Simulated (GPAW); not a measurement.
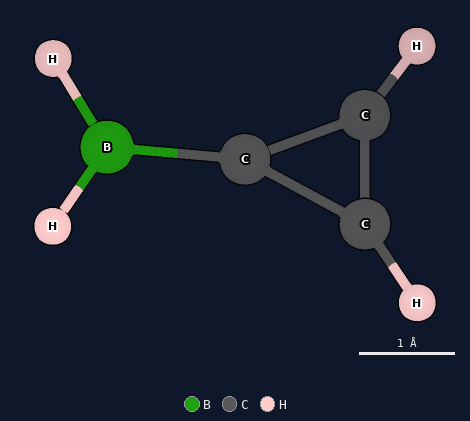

**Figure 1.** The structure (ball-and-stick view, seen at a tilt). Bond lengths as drawn: B–C 1.48 Å, B–H 1.17 Å, C–C 1.33 to 1.45 Å and C–H 1.06 Å.

# Run report: C3H4B, property calculation

The run: property calculation of C3H4B, multiplicity 2, SMILES BC1=C[CH]1. Method and program: LDA (PW92)/dzp, UKS, scalar-relativistic datasets (GPAW 26.7.0).

The geometry comes from this level: GFN2-xTB.

### The input (calc.py)
```python
import numpy as np
from ase.io import read
from ase.units import Debye
from gpaw import GPAW

molecule = read('molecule.xyz')
molecule.center(vacuum=4.5)
molecule.set_initial_magnetic_moments([0.25, 0.25, 0.25, 0.25, 0.0, 0.0, 0.0, 0.0])

calculator = GPAW(mode='lcao',
                  basis='dzp',
                  h=0.2,
                  xc='LDA',
                  occupations={'name': 'fermi-dirac', 'width': 0.02, 'fixmagmom': True},
                  maxiter=100,
                  symmetry='off',
                  txt='-')
molecule.calc = calculator

energy = molecule.get_potential_energy()
print(f'Energy = {energy:.5f} eV')
forces = molecule.get_forces()
print('Forces (eV/Ang)')
for symbol, f in zip(molecule.symbols, forces):
    print(f'{symbol:2} {f[0]:9.4f} {f[1]:9.4f} {f[2]:9.4f}')
dipole = molecule.get_dipole_moment() / Debye
print(f'Dipole = {np.linalg.norm(dipole):.3f} D')
```

### File molecule.xyz
```
8

B     -0.800210     1.269480    -0.434340
C     -0.042990     0.068090    -0.020810
C      1.107340    -0.807640    -0.081610
C      0.124400    -1.143380     0.750880
H     -0.337820     1.999830    -1.226960
H     -1.855020     1.478980     0.034730
H      2.060660    -1.038380    -0.493720
H     -0.256360    -1.826990     1.471830
```

Command:
```bash
OMP_NUM_THREADS=1 python calc.py
```

### Log
```
__  _  _
 | _ |_)|_||  |
 |__||  | ||/\| - 26.7.0

units:  Angstrom and eV
cores:  1
OpenMP: False

Versions:
  Python: 3.12.14
  ASE:    3.29.0
  Numpy:  2.5.5
  Scipy:  1.18.1
  Libxc:  7.0.0

        _gpaw.cpython-312-aarch64-linux-gnu.so

Input parameters:
  mode=LCAO(),
  basis={'default': 'dzp'},
  h=0.2,
  maxiter=100,
  occupations=Occupations(name='fermi-dirac', width=0.02, fixmagmom=True),
  symmetry=Symmetry(point_group=False, time_reversal=False),
  xc=XC(name='LDA')
         .-------------------------------.
        /|                               |
       / |                               |
      /  |                               |
     /   |                               |
    /    |                               |
   /     |                               |
  /      |                               |
 *       |                               |
 |       |                               |
 |       |       H                       |
 |       |         HCC                   |
 |       |             C H               |
 |       |                               |
 |       .-------------------------------.
 |      /                               /
 |     /                               /
 |    /                               /
 |   /                               /
 |  /                               /
 | /                               /
 |/                               /
 *-------------------------------*

Atoms  # Å, Bohr magnetons
|   | symbol |        x |        y |        z |    initial magnetic moments |
|---|--------|----------|----------|----------|-----------------------------|
| 0 |      B | 5.554810 | 7.596470 | 5.292620 | ( 0.0000,  0.0000,  0.2500) |
| 1 |      C | 6.312030 | 6.395080 | 5.706150 | ( 0.0000,  0.0000,  0.2500) |
| 2 |      C | 7.462360 | 5.519350 | 5.645350 | ( 0.0000,  0.0000,  0.2500) |
| 3 |      C | 6.479420 | 5.183610 | 6.477840 | ( 0.0000,  0.0000,  0.2500) |
| 4 |      H | 6.017200 | 8.326820 | 4.500000 | ( 0.0000,  0.0000,  0.0000) |
| 5 |      H | 4.500000 | 7.805970 | 5.761690 | ( 0.0000,  0.0000,  0.0000) |
| 6 |      H | 8.415680 | 5.288610 | 5.233240 | ( 0.0000,  0.0000,  0.0000) |
| 7 |      H | 6.098660 | 4.500000 | 7.198790 | ( 0.0000,  0.0000,  0.0000) |

Unit cell  # Å
| periodic |         x |         y |         z |   lengths |    angles |
|----------|-----------|-----------|-----------|-----------|-----------|
|       no | 12.915680 |  0.000000 |  0.000000 | 12.915680 | 90.000000 |
|       no |  0.000000 | 12.826820 |  0.000000 | 12.826820 | 90.000000 |
|       no |  0.000000 |  0.000000 | 11.698790 | 11.698790 | 90.000000 |

Number of symmetries: 1
Symmetry operations  # r_c * U_cc + t_c -> r_c
|   | kind |            matrix            |
|---|------|------------------------------|
| 0 |  E   |  1, 0, 0,  0, 1, 0,  0, 0, 1 |

BZ-sampling:
  Number of BZ points: 1
  Number of IBZ points: 1

  Monkhorst-Pack size: [1, 1, 1]
  Monkhorst-Pack shift: [0, 0, 0]

K-points  # in reciprocal-cell coordinates
|   |                                coordinates |     weight |
|---|--------------------------------------------|------------|
| 0 | (  0.00000000,   0.00000000,   0.00000000) | 1.00000000 |

basis functions: 72
Spin-components: 2 (collinear spins)
Bands:           16
Projectors:      32
Spin-degeneracy: 1
Datatype:        <class 'float'>

  Storage: CPU
  Wave functions: 18_432 bytes (18_432 per core)

Parallelization:
  kpt:    1
  domain: 1
  band:   1

Density:
  Valence electrons: 19.0
  Components: 2
  Grid points: [64 64 60]
  Charge: 0.0  # |e|

Potential:
  Grid points: [64 64 60]

species:
  B:
    name:    Boron
    Z:       5.0
    valence: 3
    core:    2
    charge:  0.0  # [|e|]
    file:    B.LDA.gz
    compensation charges:
      type: gauss
      rc: 0.20  # [Å]
      lmax: 2
    cutoffs:
      filter: 1.14  # [Å]
      core: 1.42  # [Å]
    projectors
    | kind |    occ | energy [eV] | rcut [Å] |
    |------|--------|-------------|----------|
    |   2s |  2.000 |      -9.383 |    0.635 |
    |   2p |  1.000 |      -3.714 |    0.635 |
    |    s |        |      17.828 |    0.635 |
    |    p |        |      23.498 |    0.635 |
    |    d |        |       0.000 |    0.635 |

    LCAO basis set for B:
      Name: dzp
      File: B.dzp.basis.gz
      Number of radial functions: 5
      Number of spherical harmonics: 13
        l=0, rc=6.6719 Bohr: 2s-sz confined orbital
        l=1, rc=8.2188 Bohr: 2p-sz confined orbital
        l=0, rc=3.7500 Bohr: 2s-dz split-valence wave
        l=1, rc=4.6094 Bohr: 2p-dz split-valence wave
        l=2, rc=8.2188 Bohr: d-type Gaussian polarization
      Number of RI-basis functions 0

  C:
    name:    Carbon
    Z:       6.0
    valence: 4
    core:    2
    charge:  0.0  # [|e|]
    file:    C.LDA.gz
    compensation charges:
      type: gauss
      rc: 0.20  # [Å]
      lmax: 2
    cutoffs:
      filter: 1.14  # [Å]
      core: 1.14  # [Å]
    projectors
    | kind |    occ | energy [eV] | rcut [Å] |
    |------|--------|-------------|----------|
    |   2s |  2.000 |     -13.639 |    0.635 |
    |   2p |  2.000 |      -5.414 |    0.635 |
    |    s |        |      13.573 |    0.635 |
    |    p |        |      21.797 |    0.635 |
    |    d |        |       0.000 |    0.635 |

    LCAO basis set for C:
      Name: dzp
      File: C.dzp.basis.gz
      Number of radial functions: 5
      Number of spherical harmonics: 13
        l=0, rc=5.5469 Bohr: 2s-sz confined orbital
        l=1, rc=6.6719 Bohr: 2p-sz confined orbital
        l=0, rc=3.0312 Bohr: 2s-dz split-valence wave
        l=1, rc=3.7500 Bohr: 2p-dz split-valence wave
        l=2, rc=6.6719 Bohr: d-type Gaussian polarization
      Number of RI-basis functions 0

  H:
    name:    Hydrogen
    Z:       1.0
    valence: 1
    core:    0
    charge:  0.0  # [|e|]
    file:    H.LDA.gz
    compensation charges:
      type: gauss
      rc: 0.15  # [Å]
      lmax: 2
    cutoffs:
      filter: 0.85  # [Å]
      core: 0.53  # [Å]
    projectors
    | kind |    occ | energy [eV] | rcut [Å] |
    |------|--------|-------------|----------|
    |   1s |  1.000 |      -6.353 |    0.476 |
    |    s |        |      20.858 |    0.476 |
    |    p |        |       0.000 |    0.476 |

    LCAO basis set for H:
      Name: dzp
      File: H.dzp.basis.gz
      Number of radial functions: 3
      Number of spherical harmonics: 5
        l=0, rc=6.4219 Bohr: 1s-sz confined orbital
        l=0, rc=3.6094 Bohr: 1s-dz split-valence wave
        l=1, rc=6.4219 Bohr: p-type Gaussian polarization
      Number of RI-basis functions 0

Reference energy: -3767.537731  # eV

eigensolver:
  <gpaw.new.lcao.eigensolver.LCAOEigensolver object at 0xf187cd180cb0>
density mixing:
  MSR1-Mixer
  Pratt-step length: 0.05
  Maximum mixing coefficient: 0.75
  Old densities: 10
  SVD Regularization: 0.005
  Good broyden scale: 1.0
  Trust region scale: 1.0
  Backstep threshold: 4.0
  History deletion threshold: 6.0
  Fourier metric: weight=20.0, sigma=0.015

occupation numbers:
  Fixed magnetic moment: 1.000
  Fermi-Dirac:
    width: 0.0200  # eV

FastPoissonSolver using
    Stencil: 6*3+1=19 point O(h^6) finite-difference Laplacian
    FFT axes: []
    FST axes: [np.int64(2), np.int64(0), np.int64(1)]

xc functional:
  name: None
interpolation: tri-quintic # 5. degree polynomial

         .-------------------------------.
        /|                               |
       / |                               |
      /  |                               |
     /   |                               |
    /    |                               |
   /     |                               |
  /      |                               |
 *       |                               |
 |       |                               |
 |       |       H                       |
 |       |         HCC                   |
 |       |             C H               |
 |       |                               |
 |       .-------------------------------.
 |      /                               /
 |     /                               /
 |    /                               /
 |   /                               /
 |  /                               /
 | /                               /
 |/                               /
 *-------------------------------*

Atoms  # Å, Bohr magnetons
|   | symbol |        x |        y |        z |    initial magnetic moments |
|---|--------|----------|----------|----------|-----------------------------|
| 0 |      B | 5.554810 | 7.596470 | 5.292620 | ( 0.0000,  0.0000,  0.2500) |
| 1 |      C | 6.312030 | 6.395080 | 5.706150 | ( 0.0000,  0.0000,  0.2500) |
| 2 |      C | 7.462360 | 5.519350 | 5.645350 | ( 0.0000,  0.0000,  0.2500) |
| 3 |      C | 6.479420 | 5.183610 | 6.477840 | ( 0.0000,  0.0000,  0.2500) |
| 4 |      H | 6.017200 | 8.326820 | 4.500000 | ( 0.0000,  0.0000,  0.0000) |
| 5 |      H | 4.500000 | 7.805970 | 5.761690 | ( 0.0000,  0.0000,  0.0000) |
| 6 |      H | 8.415680 | 5.288610 | 5.233240 | ( 0.0000,  0.0000,  0.0000) |
| 7 |      H | 6.098660 | 4.500000 | 7.198790 | ( 0.0000,  0.0000,  0.0000) |

Unit cell  # Å
| periodic |         x |         y |         z |   lengths |    angles |
|----------|-----------|-----------|-----------|-----------|-----------|
|       no | 12.915680 |  0.000000 |  0.000000 | 12.915680 | 90.000000 |
|       no |  0.000000 | 12.826820 |  0.000000 | 12.826820 | 90.000000 |
|       no |  0.000000 |  0.000000 | 11.698790 | 11.698790 | 90.000000 |

Number of symmetries: 1
Symmetry operations  # r_c * U_cc + t_c -> r_c
|   | kind |            matrix            |
|---|------|------------------------------|
| 0 |  E   |  1, 0, 0,  0, 1, 0,  0, 0, 1 |

BZ-sampling:
  Number of BZ points: 1
  Number of IBZ points: 1

  Monkhorst-Pack size: [1, 1, 1]
  Monkhorst-Pack shift: [0, 0, 0]

K-points  # in reciprocal-cell coordinates
|   |                                coordinates |     weight |
|---|--------------------------------------------|------------|
| 0 | (  0.00000000,   0.00000000,   0.00000000) | 1.00000000 |

basis functions: 72
Spin-components: 2 (collinear spins)
Bands:           16
Projectors:      32
Spin-degeneracy: 1
Datatype:        <class 'float'>

  Storage: CPU
  Wave functions: 18_432 bytes (18_432 per core)

Parallelization:
  kpt:    1
  domain: 1
  band:   1

Density:
  Valence electrons: 19.0
  Components: 2
  Grid points: [64 64 60]
  Charge: 0.0  # |e|

Potential:
  Grid points: [64 64 60]

species:
  B:
    name:    Boron
    Z:       5.0
    valence: 3
    core:    2
    charge:  0.0  # [|e|]
    file:    B.LDA.gz
    compensation charges:
      type: gauss
      rc: 0.20  # [Å]
      lmax: 2
    cutoffs:
      filter: 1.14  # [Å]
      core: 1.42  # [Å]
    projectors
    | kind |    occ | energy [eV] | rcut [Å] |
    |------|--------|-------------|----------|
    |   2s |  2.000 |      -9.383 |    0.635 |
    |   2p |  1.000 |      -3.714 |    0.635 |
    |    s |        |      17.828 |    0.635 |
    |    p |        |      23.498 |    0.635 |
    |    d |        |       0.000 |    0.635 |

    LCAO basis set for B:
      Name: dzp
      File: B.dzp.basis.gz
      Number of radial functions: 5
      Number of spherical harmonics: 13
        l=0, rc=6.6719 Bohr: 2s-sz confined orbital
        l=1, rc=8.2188 Bohr: 2p-sz confined orbital
        l=0, rc=3.7500 Bohr: 2s-dz split-valence wave
        l=1, rc=4.6094 Bohr: 2p-dz split-valence wave
        l=2, rc=8.2188 Bohr: d-type Gaussian polarization
      Number of RI-basis functions 0

  C:
    name:    Carbon
    Z:       6.0
    valence: 4
    core:    2
    charge:  0.0  # [|e|]
    file:    C.LDA.gz
    compensation charges:
      type: gauss
      rc: 0.20  # [Å]
      lmax: 2
    cutoffs:
      filter: 1.14  # [Å]
      core: 1.14  # [Å]
    projectors
    | kind |    occ | energy [eV] | rcut [Å] |
    |------|--------|-------------|----------|
    |   2s |  2.000 |     -13.639 |    0.635 |
    |   2p |  2.000 |      -5.414 |    0.635 |
    |    s |        |      13.573 |    0.635 |
    |    p |        |      21.797 |    0.635 |
    |    d |        |       0.000 |    0.635 |

    LCAO basis set for C:
      Name: dzp
      File: C.dzp.basis.gz
      Number of radial functions: 5
      Number of spherical harmonics: 13
        l=0, rc=5.5469 Bohr: 2s-sz confined orbital
        l=1, rc=6.6719 Bohr: 2p-sz confined orbital
        l=0, rc=3.0312 Bohr: 2s-dz split-valence wave
        l=1, rc=3.7500 Bohr: 2p-dz split-valence wave
        l=2, rc=6.6719 Bohr: d-type Gaussian polarization
      Number of RI-basis functions 0

  H:
    name:    Hydrogen
    Z:       1.0
    valence: 1
    core:    0
    charge:  0.0  # [|e|]
    file:    H.LDA.gz
    compensation charges:
      type: gauss
      rc: 0.15  # [Å]
      lmax: 2
    cutoffs:
      filter: 0.85  # [Å]
      core: 0.53  # [Å]
    projectors
    | kind |    occ | energy [eV] | rcut [Å] |
    |------|--------|-------------|----------|
    |   1s |  1.000 |      -6.353 |    0.476 |
    |    s |        |      20.858 |    0.476 |
    |    p |        |       0.000 |    0.476 |

    LCAO basis set for H:
      Name: dzp
      File: H.dzp.basis.gz
      Number of radial functions: 3
      Number of spherical harmonics: 5
        l=0, rc=6.4219 Bohr: 1s-sz confined orbital
        l=0, rc=3.6094 Bohr: 1s-dz split-valence wave
        l=1, rc=6.4219 Bohr: p-type Gaussian polarization
      Number of RI-basis functions 0

Reference energy: -3767.537731  # eV

eigensolver:
  <gpaw.new.lcao.eigensolver.LCAOEigensolver object at 0xf187cd061dc0>
density mixing:
  MSR1-Mixer
  Pratt-step length: 0.05
  Maximum mixing coefficient: 0.75
  Old densities: 10
  SVD Regularization: 0.005
  Good broyden scale: 1.0
  Trust region scale: 1.0
  Backstep threshold: 4.0
  History deletion threshold: 6.0
  Fourier metric: weight=20.0, sigma=0.015

occupation numbers:
  Fixed magnetic moment: 1.000
  Fermi-Dirac:
    width: 0.0200  # eV

FastPoissonSolver using
    Stencil: 6*3+1=19 point O(h^6) finite-difference Laplacian
    FFT axes: []
    FST axes: [np.int64(2), np.int64(0), np.int64(1)]

xc functional:
  name: None
interpolation: tri-quintic # 5. degree polynomial

Initialization done in: 3.666 s

convergence criteria:
- Maximum [total energy] change in last 3 cyles: 0.0005 eV / valence electron
- Maximum integral of absolute [dens]ity change: 0.0001 electrons / valence electron
- Maximum integral of absolute [eigenst]ate change: 4e-08 eV^2 / valence electron
maximum number of iterations: 100

SCF iterations
|iter     |     time |      energy | eigst |  dens |  magmom |
|---------|----------|-------------|-------|-------|---------|
|iter:   1| 00:00:04 |  -46.685911 |      c|       |  +0.9993|
|iter:   2| 00:00:04 |  -46.307677 |      c| -0.61 |  +0.9993|
|iter:   3| 00:00:05 |  -44.350421 |      c| -0.64 |  +0.9998|
|iter:   4| 00:00:06 |  -44.332311 |      c| -1.34 |  +0.9999|
|iter:   5| 00:00:06 |  -44.330519 |      c| -1.80 |  +1.0000|
|iter:   6| 00:00:07 |  -44.330801c|      c| -2.12 |  +1.0000|
|iter:   7| 00:00:08 |  -44.330892c|      c| -2.60 |  +1.0000|
|iter:   8| 00:00:09 |  -44.330901c|      c| -3.09 |  +1.0000|
|iter:   9| 00:00:09 |  -44.330904c|      c| -3.49 |  +1.0000|
|iter:  10| 00:00:10 |  -44.330904c|      c| -3.81 |  +1.0000|
|iter:  11| 00:00:11 |  -44.330905c|      c| -4.27c|  +1.0000|

Converged in 11 steps
SCF loop duration: 7.467 s (0.679 s/step)
Energy contributions relative to reference atoms: (reference = -3767.537731)

Energy contributions:
  Kinetic:          36.595441
  Coulomb:         -37.559695
  Zero:              0.330248
  External:          0.000000
  Xc:              -43.696898
  Entropy:          -0.000000
  Spinorbit:         0.000000
  ----------------------------
  Free energy:     -44.330905
  Extrapolated:    -44.330905

dipole moment: (0.435330, -0.691582, 0.236800)  # |e|*Ang

Total magnetic moment: (0.000000, 0.000000, 1.000000)

Local magnetic moments
|        x |        y |         z |
|----------|----------|-----------|
| 0.000000 | 0.000000 |  0.076464 |  # B    0
| 0.000000 | 0.000000 |  0.131620 |  # C    1
| 0.000000 | 0.000000 |  0.033164 |  # C    2
| 0.000000 | 0.000000 |  0.032811 |  # C    3
| 0.000000 | 0.000000 | -0.003430 |  # H    4
| 0.000000 | 0.000000 | -0.003435 |  # H    5
| 0.000000 | 0.000000 | -0.001054 |  # H    6
| 0.000000 | 0.000000 | -0.001048 |  # H    7

Fermi levels: -4.025, -6.279
Eigenvalues  # (at kpt = [0.000, 0.000, 0.000])
| band index |      eig [eV] | occ [0-1] |      eig [eV] | occ [0-1] |
|------------|---------------|-----------|---------------|-----------|
|          0 |       -23.237 |     1.000 |       -23.060 |     1.000 |
|        ... |               |           |               |           |
|          2 |       -15.065 |     1.000 |       -14.818 |     1.000 |
|          3 |       -13.585 |     1.000 |       -13.269 |     1.000 |
|          4 |       -10.283 |     1.000 |       -10.105 |     1.000 |
|          5 |       -10.159 |     1.000 |        -9.776 |     1.000 |
|          6 |        -9.140 |     1.000 |        -8.961 |     1.000 |
|          7 |        -8.333 |     1.000 |        -8.098 |     1.000 |
|          8 |        -6.877 |     1.000 |        -6.760 |     1.000 |
|          9 |        -4.546 |     1.000 |        -3.714 |     0.000 |
|         10 |        -2.407 |     0.000 |        -2.187 |     0.000 |
|         11 |         0.093 |     0.000 |         0.822 |     0.000 |
|         12 |         2.103 |     0.000 |         2.187 |     0.000 |
|         13 |         2.131 |     0.000 |         2.207 |     0.000 |
|         14 |         2.846 |     0.000 |         2.973 |     0.000 |
|         15 |         3.980 |     0.000 |         4.106 |     0.000 |

Gap: 0.832 eV
Transition (v -> c):
  (s=0, k=0, n=9, [0.00, 0.00, 0.00]) -> (s=1, k=0, n=9, [0.00, 0.00, 0.00])
No difference between direct/indirect transitions
vacuum-level: 0.000  # V
Energy = -44.33090 eV

Forces  # eV/Ang
|        x |        y |        z |
|----------|----------|----------|
|  0.21115 | -0.35985 |  0.12472 |  # B    0
|  0.53595 | -0.81848 |  0.27311 |  # C    1
| -0.98802 |  0.62089 |  0.13911 |  # C    2
| -0.00922 |  0.93969 | -0.66246 |  # C    3
|  0.52976 |  0.80473 | -0.88804 |  # H    4
| -1.16642 |  0.22112 |  0.53420 |  # H    5
|  1.43009 | -0.36689 | -0.60632 |  # H    6
| -0.54130 | -1.03711 |  1.06686 |  # H    7

Force computation time: 0.454  # s
Forces (eV/Ang)
B     0.2111   -0.3598    0.1247
C     0.5359   -0.8185    0.2731
C    -0.9880    0.6209    0.1391
C    -0.0092    0.9397   -0.6625
H     0.5298    0.8047   -0.8880
H    -1.1664    0.2211    0.5342
H     1.4301   -0.3669   -0.6063
H    -0.5413   -1.0371    1.0669
Dipole = 4.087 D
```

### Summary

```csv
quantity,value
outcome,converged
energy relative to the program's reference atoms,−44.3309 eV
basis functions,72
largest force,1.596 eV/Å
dipole moment,4.09 D
hardware,"1 thread of Arm Neoverse V1, 24 GiB of memory available, shared host"
wall time,12 s
peak memory,0.78 GiB
```
